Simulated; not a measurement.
Nudged elastic band, with input and output: WH₂Cl₃OF₃

The run: nudged elastic band of WH₂Cl₃OF₃. Method and program: RKS PBE/def2-SVP.

One setting was made poor on purpose. It belongs to a series of runs on one base structure; here: band between the two ends.

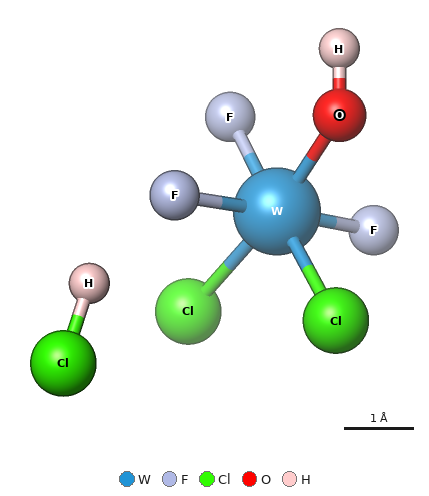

The input geometry (ball-and-stick view, seen at a tilt). Sticks mark near contacts.

## The input
```yaml
crystal:
  periodic: [false, false, false]
  atoms:
    - { symbol: W, position_ang: [-0.043611, 0.062737, -0.416741] }
    - { symbol: F, position_ang: [0.182392, -0.132859, 1.455712] }
    - { symbol: Cl, position_ang: [2.228336, 0.063792, -0.707199] }
    - { symbol: O, position_ang: [-0.123986, 1.930247, -0.23491] }
    - { symbol: H, position_ang: [-0.854228, 2.548255, -0.033027] }
    - { symbol: F, position_ang: [-1.916178, 0.146131, -0.148093] }
    - { symbol: Cl, position_ang: [-0.30209, -2.23048, -0.546104] }
    - { symbol: F, position_ang: [-0.304167, 0.161646, -2.266662] }
    - { symbol: Cl, position_ang: [2.322174, -2.159754, 2.821266] }
    - { symbol: H, position_ang: [1.350259, -1.323314, 2.603558] }
basis:
  gaussian: { orbitals: def2-SVP }
hamiltonian:
  xc: pbe
neb:
  order_check: false
  images: 7
  f_tol: 0.03
  max_iterations: 60
  initial_path: linear
  final_atoms:
    - { symbol: W, position_ang: [0.04706408, -0.4254641, -0.64588788] }
    - { symbol: F, position_ang: [0.67190907, 1.23116078, 2.72593596] }
    - { symbol: Cl, position_ang: [2.21949348, -0.13472777, -1.37653704] }
    - { symbol: O, position_ang: [0.07550609, 1.13855092, 0.31276249] }
    - { symbol: H, position_ang: [0.27863658, 1.41440684, 1.27751747] }
    - { symbol: F, position_ang: [-1.76767338, -0.7103104, -0.23096712] }
    - { symbol: Cl, position_ang: [0.10796718, -2.62417133, -1.37088687] }
    - { symbol: F, position_ang: [-0.56630166, 0.30138512, -2.25345978] }
    - { symbol: Cl, position_ang: [0.70664227, -1.39556695, 1.48546205] }
    - { symbol: H, position_ang: [0.76565728, 0.27113789, 2.60386074] }
```

Hardware: 4 threads of Arm Neoverse V1, 24 GiB of memory available, shared host.

Launched with:
```bash
dft run input.yaml --threads 4 --pin off --max-ram 5120MiB --backend cpu --events-out ev --progress --plain --runs-dir out
```

## What the program printed
```
Engine: dft, aarch64-unknown-linux-gnu
Functional definition: PBE
  parameter kappa = 0.804
  parameter beta = 0.06672455060314922
  exchange = pbe_x(kappa = kappa, mu = beta*pi^2/3)
  correlation = pbe_c(beta = beta)
1595 factors; their error is unknown
mean field evaluation 1: about -49574.0393 eV, gradient 8.7e1 eV
mean field evaluation 2: about -49284.8691 eV, gradient 3.1e2 eV
mean field evaluation 4: about -49584.5311 eV, gradient 4.2e1 eV
mean field evaluation 8: about -49587.9697 eV, gradient 5.3e-1 eV
mean field evaluation 16: about -49587.8763 eV, gradient 5.5e-3 eV
mean field -49587.87629192 eV, -1822.3208418584 hartree, gradient 1.3e-5 eV, S^2 0.000000; 0 other end points of the search recorded, 0 dependent functions left out
the calculation of the forces begins
reference -49587.87636304 eV, -1822.3208444721 hartree; 51, 51 occupied and 101, 101 virtual orbitals, 1595 factors
1595 factors; their error is unknown
mean field evaluation 32: about -49587.9816 eV, gradient 7.6e-1 eV
mean field -49587.89130841 eV, -1822.3213937042 hartree, gradient 5.4e-5 eV, S^2 0.000000; 0 other end points of the search recorded, 0 dependent functions left out
[... from here on the field's lines of each further geometry are left out, up to the last ...]
NEB iter   1: max|band force component| = 1.348e1 eV/Å  barrier→ = 4.3654 eV  barrier← = 4.3804 eV  Δτ_max = 0.2000 Å  (770 SCF iters)
NEB iter   2: max|band force component| = 1.484e0 eV/Å  barrier→ = 2.2059 eV  barrier← = 2.2209 eV  Δτ_max = 0.2000 Å  (299 SCF iters)
NEB iter   3: max|band force component| = 2.178e0 eV/Å  barrier→ = 1.7679 eV  barrier← = 1.7830 eV  Δτ_max = 0.1001 Å  (302 SCF iters)
NEB iter   4: max|band force component| = 1.175e0 eV/Å  barrier→ = 1.4813 eV  barrier← = 1.4963 eV  Δτ_max = 0.1003 Å  (285 SCF iters)
NEB iter   5: max|band force component| = 8.050e-1 eV/Å  barrier→ = 1.3453 eV  barrier← = 1.3603 eV  Δτ_max = 0.1012 Å  (268 SCF iters)
NEB iter   6: max|band force component| = 4.127e-1 eV/Å  barrier→ = 1.2405 eV  barrier← = 1.2555 eV  CI = image 4  Δτ_max = 0.1015 Å  (272 SCF iters)
NEB iter   7: max|band force component| = 4.252e-1 eV/Å  barrier→ = 1.1841 eV  barrier← = 1.1991 eV  CI = image 4  Δτ_max = 0.0502 Å  (266 SCF iters)
NEB iter   8: max|band force component| = 3.538e-1 eV/Å  barrier→ = 1.1397 eV  barrier← = 1.1548 eV  CI = image 4  Δτ_max = 0.0504 Å  (241 SCF iters)
NEB iter   9: max|band force component| = 2.803e-1 eV/Å  barrier→ = 1.0918 eV  barrier← = 1.1068 eV  CI = image 4  Δτ_max = 0.0503 Å  (243 SCF iters)
NEB iter  10: max|band force component| = 2.959e-1 eV/Å  barrier→ = 1.0492 eV  barrier← = 1.0642 eV  CI = image 4  Δτ_max = 0.0501 Å  (244 SCF iters)
NEB iter  11: max|band force component| = 2.866e-1 eV/Å  barrier→ = 1.0123 eV  barrier← = 1.0273 eV  CI = image 4  Δτ_max = 0.1005 Å  (244 SCF iters)
NEB iter  12: max|band force component| = 3.556e-1 eV/Å  barrier→ = 0.9809 eV  barrier← = 0.9959 eV  CI = image 4  Δτ_max = 0.1006 Å  (260 SCF iters)
NEB iter  13: max|band force component| = 1.728e-1 eV/Å  barrier→ = 0.9585 eV  barrier← = 0.9735 eV  CI = image 4  Δτ_max = 0.2000 Å  (253 SCF iters)
NEB iter  14: max|band force component| = 3.101e-1 eV/Å  barrier→ = 0.9512 eV  barrier← = 0.9662 eV  CI = image 4  Δτ_max = 0.0948 Å  (258 SCF iters)
NEB iter  15: max|band force component| = 2.061e-1 eV/Å  barrier→ = 0.9472 eV  barrier← = 0.9623 eV  CI = image 4  Δτ_max = 0.0633 Å  (259 SCF iters)
NEB iter  16: max|band force component| = 9.126e-1 eV/Å  barrier→ = 0.9417 eV  barrier← = 0.9568 eV  CI = image 5  Δτ_max = 0.1008 Å  (241 SCF iters)
NEB iter  17: max|band force component| = 8.213e-1 eV/Å  barrier→ = 0.9687 eV  barrier← = 0.9837 eV  CI = image 4  Δτ_max = 0.1001 Å  (253 SCF iters)
NEB iter  18: max|band force component| = 3.663e-1 eV/Å  barrier→ = 0.9287 eV  barrier← = 0.9437 eV  CI = image 4  Δτ_max = 0.2000 Å  (246 SCF iters)
NEB iter  19: max|band force component| = 3.037e-1 eV/Å  barrier→ = 0.9118 eV  barrier← = 0.9268 eV  CI = image 4  Δτ_max = 0.1963 Å  (260 SCF iters)
NEB iter  20: max|band force component| = 4.254e-1 eV/Å  barrier→ = 0.8944 eV  barrier← = 0.9094 eV  CI = image 4  Δτ_max = 0.1006 Å  (259 SCF iters)
NEB iter  21: max|band force component| = 3.512e-1 eV/Å  barrier→ = 0.8777 eV  barrier← = 0.8927 eV  CI = image 4  Δτ_max = 0.1003 Å  (254 SCF iters)
NEB iter  22: max|band force component| = 1.852e-1 eV/Å  barrier→ = 0.8689 eV  barrier← = 0.8839 eV  CI = image 4  Δτ_max = 0.0998 Å  (265 SCF iters)
NEB iter  23: max|band force component| = 2.331e-1 eV/Å  barrier→ = 0.8690 eV  barrier← = 0.8840 eV  CI = image 4  Δτ_max = 0.0499 Å  (254 SCF iters)
NEB iter  24: max|band force component| = 1.773e-1 eV/Å  barrier→ = 0.8705 eV  barrier← = 0.8855 eV  CI = image 4  Δτ_max = 0.0500 Å  (241 SCF iters)
NEB iter  25: max|band force component| = 1.306e-1 eV/Å  barrier→ = 0.8707 eV  barrier← = 0.8857 eV  CI = image 4  Δτ_max = 0.0383 Å  (236 SCF iters)
NEB iter  26: max|band force component| = 8.900e-2 eV/Å  barrier→ = 0.8712 eV  barrier← = 0.8862 eV  CI = image 4  Δτ_max = 0.0300 Å  (237 SCF iters)
NEB iter  27: max|band force component| = 5.386e-2 eV/Å  barrier→ = 0.8711 eV  barrier← = 0.8861 eV  CI = image 4  Δτ_max = 0.0337 Å  (235 SCF iters)
NEB iter  28: max|band force component| = 6.346e-2 eV/Å  barrier→ = 0.8711 eV  barrier← = 0.8861 eV  CI = image 4  Δτ_max = 0.0117 Å  (239 SCF iters)
the calculation of the forces begins
reference -49587.54120614 eV, -1822.3085276829 hartree; 51, 51 occupied and 101, 101 virtual orbitals, 1595 factors
1595 factors; their error is unknown
mean field evaluation 1984: about -49587.0973 eV, gradient 1.6e-1 eV
mean field -49587.00523818 eV, -1822.2888312239 hartree, gradient 1.8e-5 eV, S^2 0.000000; 1 other end points of the search recorded, 0 dependent functions left out
the calculation of the forces begins
reference -49587.00530964 eV, -1822.2888338497 hartree; 51, 51 occupied and 101, 101 virtual orbitals, 1595 factors
NEB iter  29: max|band force component| = 2.956e-2 eV/Å  barrier→ = 0.8711 eV  barrier← = 0.8861 eV  CI = image 4  Δτ_max = 0.0000 Å  (505 SCF iters)
```

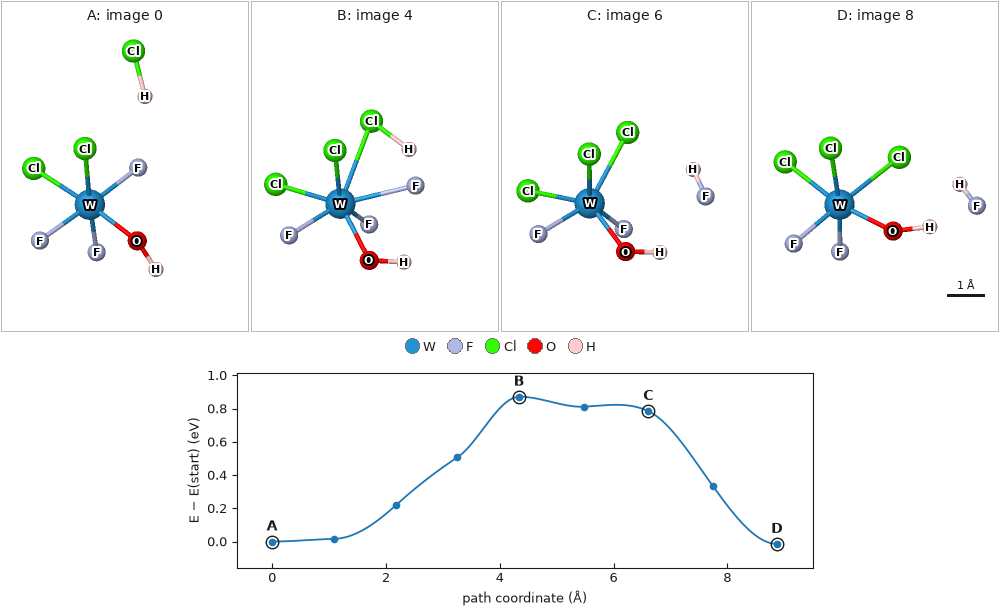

Images of the last band (counted from 0; ball-and-stick, seen at a tilt) above the energy along the path; the line is a cubic interpolation that uses the forces. The highest image is number 4, 0.871 eV above the start and 0.886 eV above the end (the climbing image); the end lies 0.015 eV below the start. The path is 8.88 Å long. The band converged in 29 iterations.

```
Total energy: -49587.00530964 eV, -1822.2888338497 hartree
Atom 0 at     0.215440    -0.241396    -0.237610 Å, force    -0.003843     0.002946     0.002319 eV/Å
Atom 1 at     0.576622     0.793204     1.619162 Å, force     0.000076     0.002986    -0.003059 eV/Å
Atom 2 at     2.514957    -0.124743    -0.270514 Å, force     0.000678    -0.001059    -0.000072 eV/Å
Atom 3 at    -0.389991     1.535345    -0.535765 Å, force     0.001287    -0.002011    -0.000594 eV/Å
Atom 4 at    -0.664331     1.968263     0.304330 Å, force     0.000433    -0.000093     0.000343 eV/Å
Atom 5 at    -1.419941    -0.424361     0.690615 Å, force    -0.000040    -0.000206    -0.001460 eV/Å
Atom 6 at    -0.295826    -2.383279    -1.003980 Å, force     0.002030    -0.000600    -0.000875 eV/Å
Atom 7 at     0.363721    -0.023769    -2.092236 Å, force    -0.001530     0.001008     0.000411 eV/Å
Atom 8 at     0.850152    -1.758382     1.900734 Å, force    -0.000139    -0.002133     0.000471 eV/Å
Atom 9 at     0.788098    -0.274480     2.153064 Å, force     0.001049    -0.000837     0.002517 eV/Å
Dipole moment:     0.005651     0.280745     0.292853 e Å
this run last wrote the band of iteration 29 to [file]
```

## The last band as extended XYZ (Å, eV, eV/Å)
```
10
Properties=species:S:1:pos:R:3:forces:R:3 image=0 energy=-49587.87629
W    -0.0436    0.0627   -0.4167    0.0057  -0.0174  -0.0019
F     0.1824   -0.1329    1.4557   -0.0018   0.0009  -0.0007
Cl    2.2283    0.0638   -0.7072   -0.0033  -0.0020   0.0006
O    -0.1240    1.9302   -0.2349   -0.0054   0.0244   0.0049
H    -0.8542    2.5483   -0.0330    0.0078  -0.0116  -0.0029
F    -1.9162    0.1461   -0.1481   -0.0033  -0.0021  -0.0010
Cl   -0.3021   -2.2305   -0.5461   -0.0009   0.0051  -0.0008
F    -0.3042    0.1616   -2.2667   -0.0009   0.0015   0.0010
Cl    2.3222   -2.1598    2.8213    0.0040  -0.0020   0.0017
H     1.3503   -1.3233    2.6036   -0.0020   0.0033  -0.0010
10
Properties=species:S:1:pos:R:3:forces:R:3 image=1 energy=-49587.86055
W    -0.0441    0.0596   -0.5229    0.0015   0.0051  -0.0002
F     0.2997    0.0653    1.3514   -0.0021  -0.0032  -0.0013
Cl    2.2022    0.2125   -1.0153   -0.0018   0.0015  -0.0018
O    -0.2380    1.9152   -0.3477    0.0031  -0.0061   0.0079
H    -0.3953    2.5605    0.3679    0.0006   0.0062  -0.0020
F    -1.8816   -0.1427   -0.1517   -0.0025   0.0014  -0.0069
Cl    0.0844   -2.2426   -0.4435    0.0004   0.0002   0.0021
F    -0.4652    0.1116   -2.3377   -0.0026  -0.0033  -0.0013
Cl    1.8348   -2.2431    3.0299    0.0028   0.0017   0.0017
H     1.1419   -1.2299    2.5974    0.0006  -0.0034   0.0018
10
Properties=species:S:1:pos:R:3:forces:R:3 image=2 energy=-49587.65894
W     0.0864    0.0444   -0.4662   -0.0109   0.0250  -0.0411
F     0.5957    0.3287    1.3487   -0.0233  -0.1120   0.0054
Cl    2.3593    0.0627   -0.8266   -0.0158   0.0883  -0.0792
O    -0.3457    1.8854   -0.5061    0.0625   0.0495   0.0255
H    -0.7271    2.3532    0.2648    0.0010   0.0626  -0.0284
F    -1.6322   -0.1933    0.2908   -0.0681   0.0566  -0.1270
Cl    0.0008   -2.2599   -0.6079    0.0774  -0.0018   0.1114
F    -0.2069    0.1561   -2.3010   -0.0825  -0.0175  -0.0288
Cl    1.2914   -2.2898    2.7843    0.0504  -0.0728   0.1309
H     1.1172   -1.0210    2.5469    0.0093  -0.0778   0.0315
10
Properties=species:S:1:pos:R:3:forces:R:3 image=3 energy=-49587.36959
W     0.1466   -0.0397   -0.3677   -0.0159   0.0492  -0.0332
F     0.6160    0.6969    1.3546   -0.0033  -0.0152  -0.0676
Cl    2.4392   -0.2126   -0.4797   -0.0140  -0.0219  -0.0319
O    -0.5230    1.7282   -0.6118   -0.0285   0.0416  -0.0329
H    -0.7247    2.1427    0.2567   -0.0188   0.0445  -0.0322
F    -1.4373   -0.3758    0.6036   -0.0071   0.0115  -0.0368
Cl   -0.1723   -2.2692   -0.9468    0.0466   0.0219   0.0191
F     0.1617    0.1878   -2.2185   -0.0301   0.0436  -0.0321
Cl    1.0475   -2.0478    2.4478    0.0382  -0.0687   0.1545
H     0.9854   -0.7442    2.4895    0.0328  -0.1064   0.0931
10
Properties=species:S:1:pos:R:3:forces:R:3 image=4 energy=-49587.00524
W     0.2154   -0.2414   -0.2376   -0.0038   0.0029   0.0023
F     0.5766    0.7932    1.6192    0.0001   0.0030  -0.0031
Cl    2.5150   -0.1247   -0.2705    0.0007  -0.0011  -0.0001
O    -0.3900    1.5353   -0.5358    0.0013  -0.0020  -0.0006
H    -0.6643    1.9683    0.3043    0.0004  -0.0001   0.0003
F    -1.4199   -0.4244    0.6906    0.0000  -0.0002  -0.0015
Cl   -0.2958   -2.3833   -1.0040    0.0020  -0.0006  -0.0009
F     0.3637   -0.0238   -2.0922   -0.0015   0.0010   0.0004
Cl    0.8502   -1.7584    1.9007   -0.0001  -0.0021   0.0005
H     0.7881   -0.2745    2.1531    0.0010  -0.0008   0.0025
10
Properties=species:S:1:pos:R:3:forces:R:3 image=5 energy=-49587.06515
W     0.2672   -0.4236   -0.2908   -0.0085   0.0116  -0.0060
F     0.5424    0.9683    2.0092   -0.0012   0.0029  -0.0161
Cl    2.5012    0.2109   -0.1158    0.0020  -0.0094  -0.0038
O    -0.3260    1.3376   -0.6315    0.0020  -0.0049  -0.0012
H    -0.8143    1.7558    0.1108    0.0033   0.0026   0.0076
F    -1.3074   -0.3755    0.7704   -0.0058  -0.0017  -0.0014
Cl   -0.7294   -2.3487   -1.1425    0.0208   0.0038   0.0089
F     0.7090   -0.3269   -2.1138   -0.0082   0.0084  -0.0014
Cl    0.9340   -1.8590    1.5255   -0.0051   0.0056   0.0165
H     0.7622    0.1275    2.4063    0.0006  -0.0189  -0.0030
10
Properties=species:S:1:pos:R:3:forces:R:3 image=6 energy=-49587.09167
W     0.2605   -0.5222   -0.4111   -0.0046  -0.0126  -0.0148
F     0.3038    1.3176    2.2409   -0.0270   0.0374   0.0389
Cl    2.5378   -0.0951   -0.4587    0.0043  -0.0474  -0.0483
O    -0.1675    1.3099   -0.4722    0.0312   0.0013   0.0001
H    -0.4713    1.6617    0.4006    0.0501  -0.0131   0.0754
F    -1.3660   -0.5410    0.5621   -0.0087  -0.0251  -0.0310
Cl   -0.4165   -2.6185   -1.1532    0.0392  -0.0295  -0.0125
F     0.3983   -0.2801   -2.2637   -0.0442   0.0187  -0.0206
Cl    0.9313   -1.5847    1.6327   -0.0052   0.0337   0.0110
H     0.5286    0.4188    2.4504   -0.0350   0.0367   0.0017
10
Properties=species:S:1:pos:R:3:forces:R:3 image=7 energy=-49587.54114
W     0.2635   -0.5898   -0.5130    0.0053  -0.0123  -0.0482
F     0.1086    1.5494    2.3676   -0.0955   0.0896   0.0723
Cl    2.5480   -0.4594   -0.8042    0.0068  -0.1646  -0.1667
O     0.0980    1.2241   -0.1576    0.1339  -0.0519   0.1447
H    -0.2131    1.6449    0.6955    0.1154  -0.0077   0.1894
F    -1.4941   -0.6540    0.1936   -0.0662  -0.0632  -0.1872
Cl   -0.1207   -2.8084   -1.0626    0.1528  -0.0799   0.0135
F     0.0598   -0.2293   -2.3323   -0.1636   0.0542  -0.0362
Cl    0.8610   -1.2572    1.7146   -0.0325   0.1469   0.0225
H     0.4278    0.6461    2.4262   -0.0566   0.0890  -0.0041
10
Properties=species:S:1:pos:R:3:forces:R:3 image=8 energy=-49587.89131
W     0.1734   -0.6104   -0.5760   -0.0062   0.0011  -0.0008
F     0.3377    1.7300    2.4239    0.0020  -0.0073   0.0061
Cl    2.4378   -0.4744   -1.0142    0.0069  -0.0019  -0.0028
O     0.1042    1.1223    0.0231   -0.0001  -0.0028  -0.0013
H     0.1695    1.5985    0.9271   -0.0009   0.0009   0.0034
F    -1.6903   -0.8066   -0.3898   -0.0008  -0.0017  -0.0028
Cl    0.2780   -2.9129   -0.8018    0.0005   0.0042  -0.0006
F    -0.1730   -0.2456   -2.3748   -0.0003  -0.0017   0.0017
Cl    0.4807   -1.1008    1.7870   -0.0004   0.0007   0.0049
H     0.4208    0.7664    2.5233   -0.0007   0.0085  -0.0079
```

## Summary

- outcome: converged
- highest image above the start: 0.871 eV
- highest image above the end: 0.886 eV
- wall time: 10 min (CPU time 40 min)
- peak memory: 0.29 GiB

A deliberately poor setting: straight start. Whether the highest image is a saddle point, and of what order, was not checked.
